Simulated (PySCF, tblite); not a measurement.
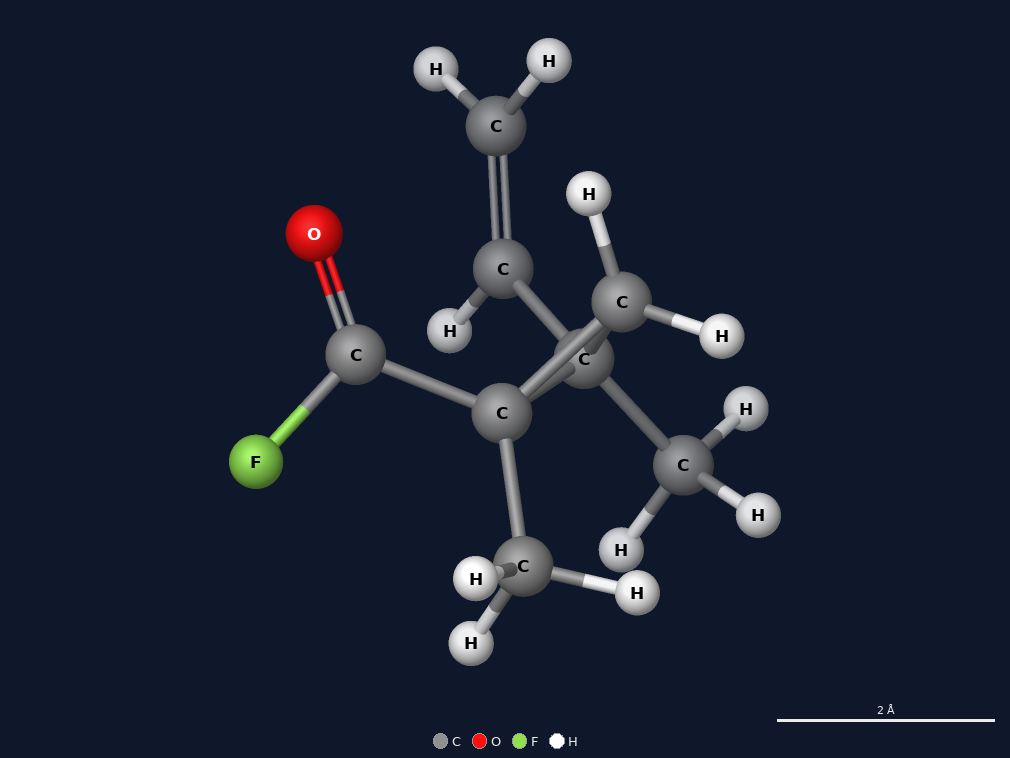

A ball-and-stick model of a molecule.

Computed geometry: GFN2-xTB optimisation. A GFN2-xTB frequency run at this geometry shows a minimum.

Identify the structure.

It has 21 atoms: 8 carbon, 11 hydrogen, 1 fluorine and 1 oxygen (C8H11FO). SMILES: `C=C[C@@]1(C)C[C@@]1(C)C(=O)F`. Independent rings (smallest set): 1 of 3 members. Among its groups: alkene, C–F bond. The point group is C1. Coordination, clear cases only: 3 C trigonal planar; 2 C tetrahedral.

The parts below concern this one geometry. Atoms keep their numbers from picture to picture.

## NMR shielding

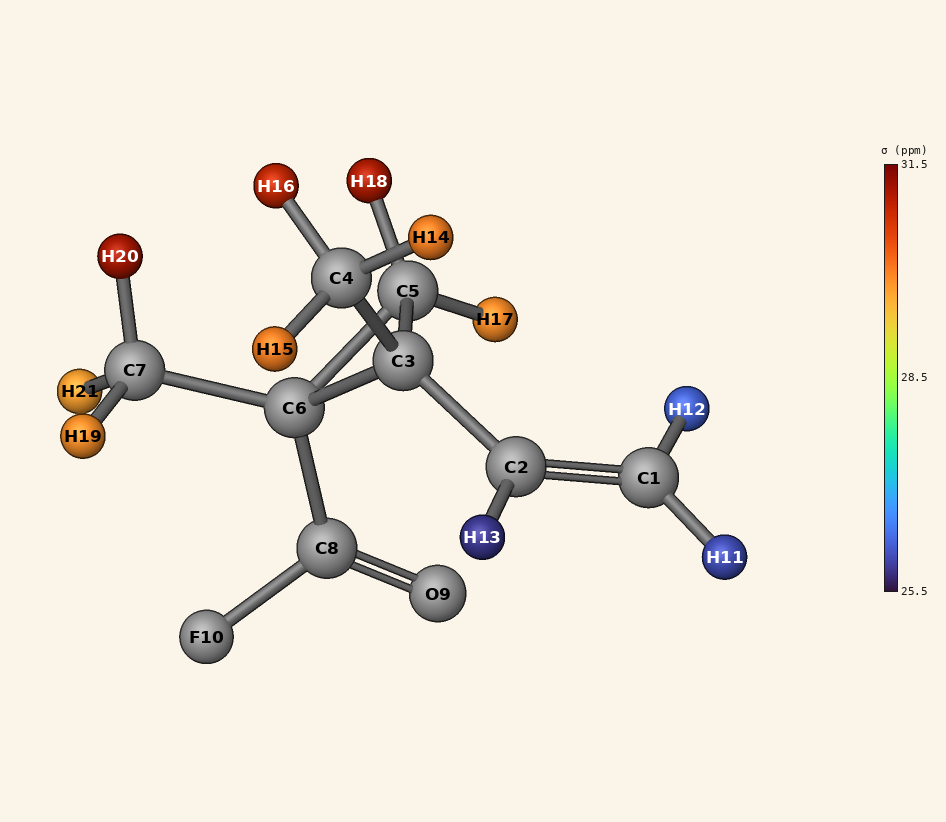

Atoms are coloured by their isotropic NMR shieldings (H only, the others grey). A GFN2-xTB frequency run at this geometry shows a minimum. Level of theory: GIAO PBE0/pcSseg-1 NMR shielding, non-relativistic, gas phase (PySCF 2.14.0).

Question: Which H atom is the most shielded (lowest chemical shift)?

Answer: H20 (31.09 ppm).

Question: Which H atom is the least shielded (highest chemical shift)?

Answer: H13 (25.84 ppm).

Question: How wide is the range of H shifts?

Answer: 5.25 ppm.

List the isotropic NMR shieldings of the H atoms.

```tsv
atom	σ (ppm)
H11	26.04
H12	26.22
H13	25.84
H14	29.98
H15	29.96
H16	30.85
H17	29.87
H18	31.01
H19	29.85
H20	31.09
H21	29.70
```

## Dipole moment

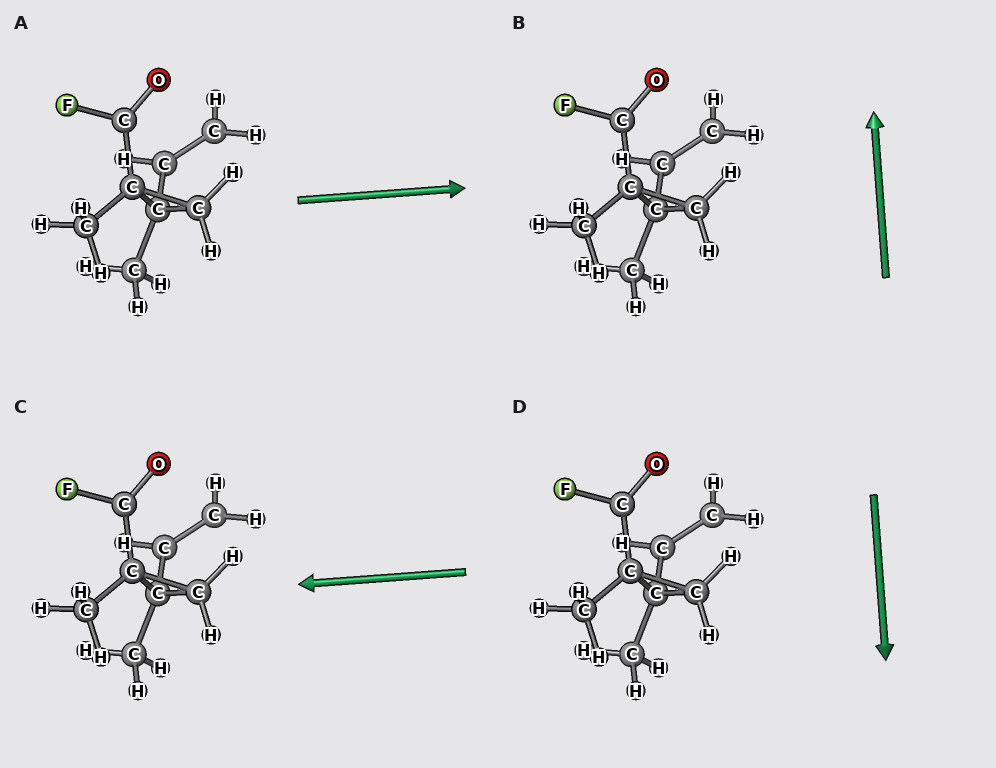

The same molecule four times, each with an arrow. A GFN2-xTB frequency run at this geometry shows a minimum. Properties computed with PBE0/pcSseg-1, gas phase (PySCF 2.14.0).

Question: Which arrow points along the dipole moment, from the negative to the positive end?

Answer: D. The dipole moment is 3.54 D.

## Charges

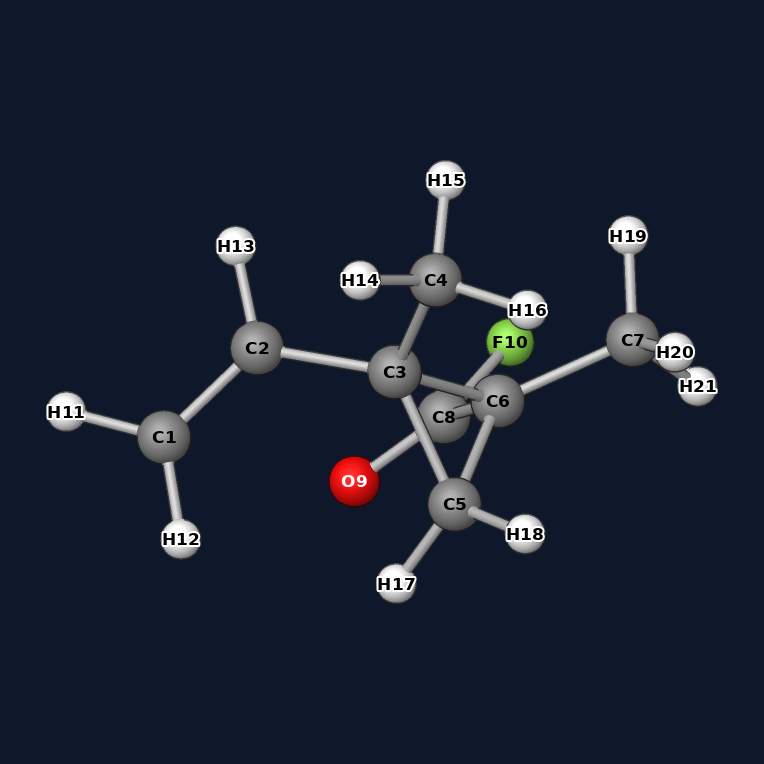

The questions are on ESP-fitted charges. A GFN2-xTB frequency run at this geometry shows a minimum. Properties computed with PBE0/pcSseg-1, gas phase (PySCF 2.14.0).

Question: Which atom carries the highest charge (most positive or least negative)?

Answer: C8 (0.59 e).

Question: And the lowest?

Answer: C7 (−0.62 e).

Give the ESP-fitted charges atom by atom.

```
atom  value (e)
  C1      −0.39
  C2      −0.23
  C3       0.35
  C4      −0.59
  C5      −0.41
  C6       0.12
  C7      −0.62
  C8       0.59
  O9      −0.43
 F10      −0.25
 H11       0.19
 H12       0.18
 H13       0.15
 H14       0.17
 H15       0.15
 H16       0.17
 H17       0.15
 H18       0.16
 H19       0.17
 H20       0.18
 H21       0.19
```

## Ring current

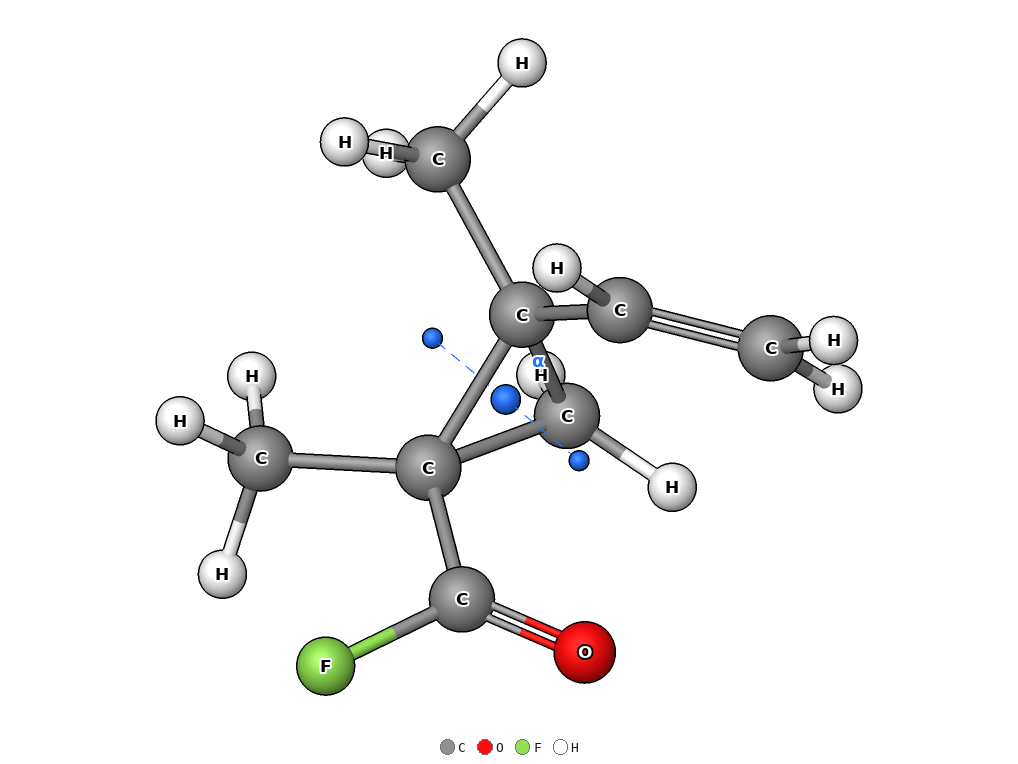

The small points mark where nucleus-independent chemical shifts (NICS) were computed: at the centre of each lettered ring and 1 Å above and below it. A GFN2-xTB frequency run at this geometry shows a minimum. Properties computed with GIAO PBE0/pcSseg-1 NMR shielding, non-relativistic, gas phase (PySCF 2.14.0).

Give NICS(0), NICS(1) and the out-of-plane component NICS(1)zz for each ring (means of the two sides).

```json
{"ring": "α", "members": "C3", "NICS(0)": "−43.9", "NICS(1)": "−8.0", "NICS(1)zz": "−20.3"}
```

Values in ppm.

One of the runs behind this, the PBE0/pcSseg-1 NMR shielding run (21 atoms in its input), took 2.2 min on one thread (processor not recorded).
